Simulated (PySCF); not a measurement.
# C$_{3}$H$_{7}$BN$_{2}$O$_{2}$Si: what the fields show

```xyz
16

O     2.8887    0.1687    0.5394
B     1.6312   -0.2838    0.2792
O     1.4264   -1.6296    0.1781
C     0.3943    0.6253    0.0894
C     0.2384    2.0003    0.1158
N    -1.0537    2.3642   -0.1020
C    -1.6961    1.2323   -0.2597
N    -0.8874    0.1361   -0.1585
Si   -1.4426   -1.5598   -0.3133
H     2.9496    1.1262    0.5953
H     2.2319   -2.1421    0.3062
H     1.0116    2.7531    0.2822
H    -2.7660    1.1407   -0.4532
H    -1.2305   -2.3086    0.9510
H    -0.8098   -2.2276   -1.4783
H    -2.9048   -1.3981   -0.5607
```

Geometry: PBE0-D3(BJ)/def2-SVP.

The calculation used PBE0/pcSseg-1, SCF density, gas phase, non-relativistic (PySCF).

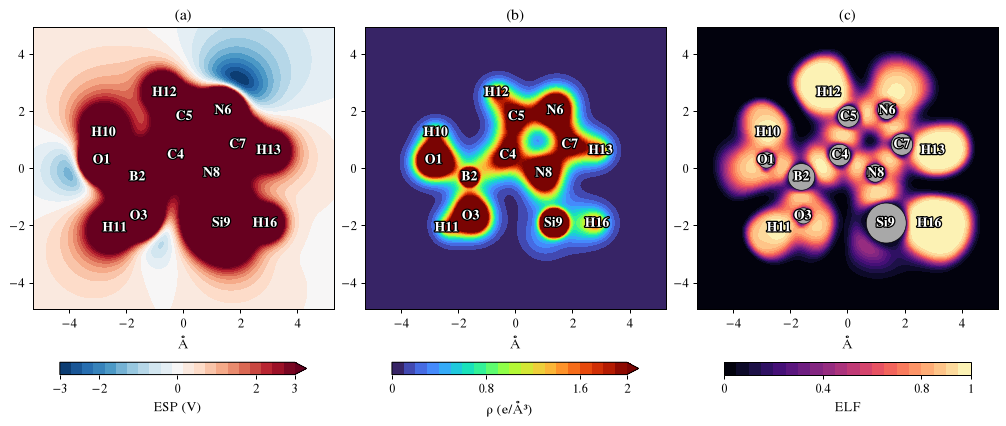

Figure 1. (a) electrostatic potential; (b) electron density; (c) electron localisation function on the plane of atoms O1, B2 and O3. Grey discs cover the atomic cores in the ELF map.

What does the map show?

- Atoms in the plane: O, B, C, N, Si and H.
- C–N (1.31 Å): ρ at the midpoint is about 2.6 e/Å³; the ELF peaks at about 0.90 between the atoms; a covalent bond.
- B–O (1.36 Å): the density is about 2.1 e/Å³ at the midpoint; the ELF peaks at about 0.90 between the atoms; a short, strongly polar bond.
- C–C (1.38 Å): ρ at the midpoint is about 2.1 e/Å³; the ELF peaks at about 0.95 between the atoms, as expected for localised, covalent bonding.
- C–B (1.55 Å): ρ at the midpoint is about 1.5 e/Å³; the ELF peaks at about 1 between the atoms (localised, covalent bonding).
- Si–N (1.79 Å): ρ is about 0.96 e/Å³ halfway; the ELF peaks at about 0.95 between the atoms (a polar covalent bond).
- The ELF also peaks beside O1 and N6, away from the bonds: lone-pair regions.
- In this plane, outside the dense part of the molecule, the potential is most negative (−3.0 V) near N6.

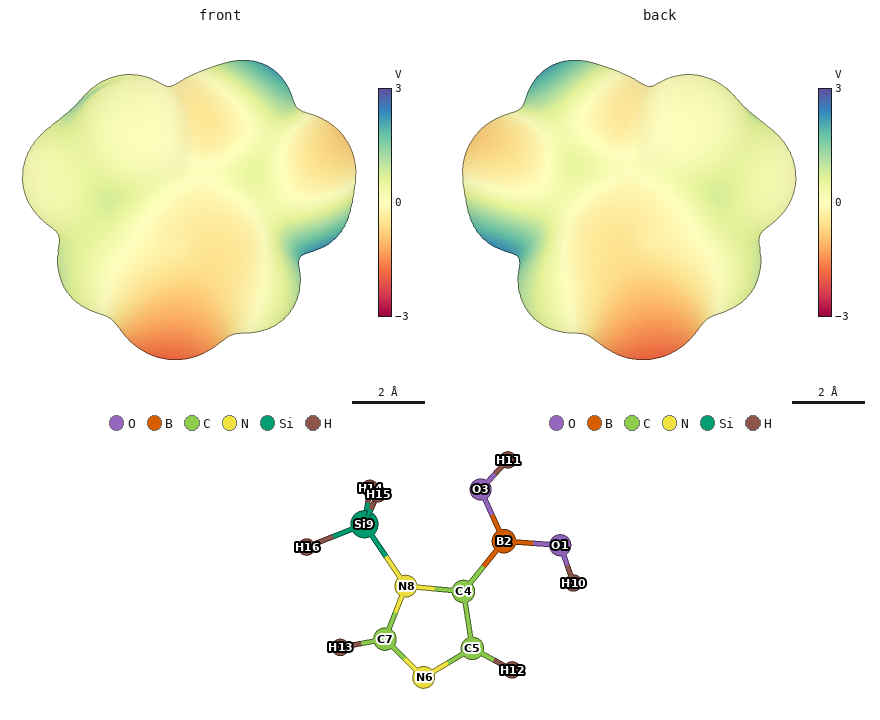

Figure 2. The molecular electrostatic potential painted on the density surface at 0.001 e/bohr³, seen from the front and from behind; red is negative and blue positive. The bare structure is drawn below in the same view.

Which sites attract a positive test charge, and which a negative one?

A positive charge is drawn to the negative regions and a negative charge to the positive ones. The most negative region (about −1.8 V) lies over N6, the most positive (about +2.2 V) over H10. N6 is a likely acceptor of a hydrogen bond.

Run time: the PBE0/pcSseg-1 NMR shielding run behind this (16 atoms in its input) took 37 s (wall time) on one thread of Arm Neoverse V1, with a peak memory of 1 GiB. The host was shared with other jobs.
